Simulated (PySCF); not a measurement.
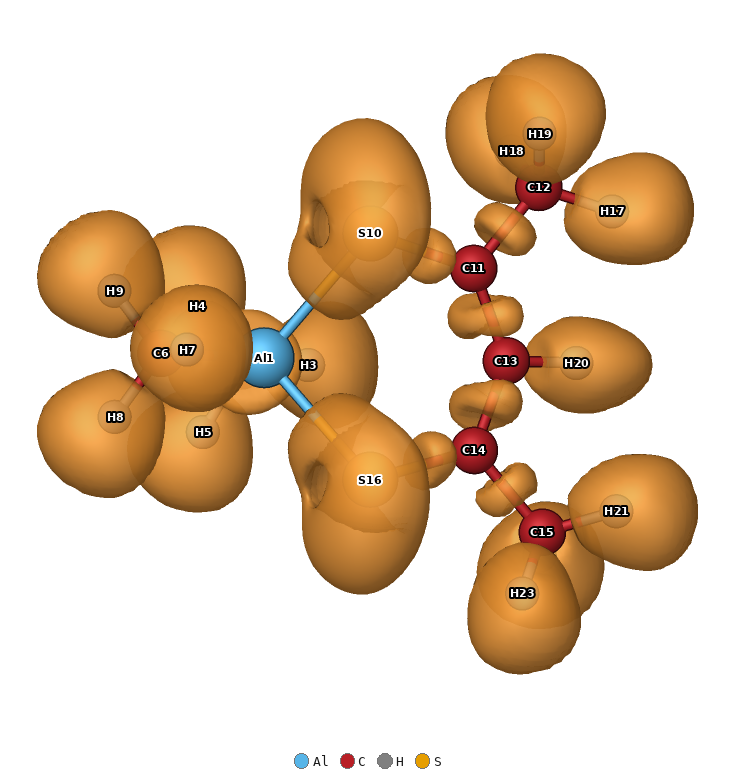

C7H13AlS2. Isosurface of the ELF at 0.8 (orange), seen at a tilt. Core shells and regions of very low density are left out.

Geometry: PBE0-D3(BJ)/def2-SVP.

Computed with PBE0/pcSseg-1 Al:pcSseg-2, SCF density, gas phase, non-relativistic in PySCF 2.14.0.

Input file:

```
{"job": {"kind": "nmr", "xc": "PBE0", "basis": {"default": "pcSseg-1", "Al": "pcSseg-2"}}, "charge": 0, "multiplicity": 1}
Al     1.783501    -0.041642     0.279971
C      1.394941    -0.641725     2.107535
H      0.312375    -0.686787     2.311503
H      1.842700     0.034876     2.855597
H      1.807445    -1.648105     2.295693
C      3.606679     0.207214    -0.398302
H      3.633084     0.538434    -1.448840
H      4.186569    -0.729165    -0.329769
H      4.152202     0.958001     0.198901
S      0.535112     1.872800    -0.169032
C     -1.082222     1.346886    -0.121278
C     -2.068399     2.439578     0.177683
C     -1.599159     0.072312    -0.370672
C     -1.020089    -1.078208    -0.928425
C     -1.972569    -2.148130    -1.382131
S      0.613017    -1.421299    -1.207291
H     -3.097265     2.154961    -0.081472
H     -2.029591     2.679158     1.253197
H     -1.793694     3.360207    -0.358387
H     -2.688408     0.012588    -0.277496
H     -2.864707    -1.720367    -1.862564
H     -2.311201    -2.718938    -0.500115
H     -1.483059    -2.853008    -2.066076
```

Run with:

```sh
OMP_NUM_THREADS=2 python probes_run.py task.json out
```

**Where are the electrons localised?**

The ELF exceeds this value in two regions between bonded Al–C atoms (shared pairs), four regions between bonded C–C atoms (shared pairs), two regions between bonded C–S atoms (shared pairs), 13 regions around hydrogen nuclei and two regions on S in which the atom's valence shell and bonds are merged.

Values along some short contacts:
C–C (1.40 Å): the ELF peaks at about 0.95 between the atoms: localised, covalent bonding. C–S (1.69 Å): the ELF peaks at about 0.90 between the atoms (localised, covalent bonding).

The PBE0/pcSseg-1 Al:pcSseg-2 NMR shielding run behind this (23 atoms in its input) took 36 s on 2 threads of AMD EPYC 9R45, with a peak memory of 2.2 GiB. The host was shared with other jobs, which can slow a run.
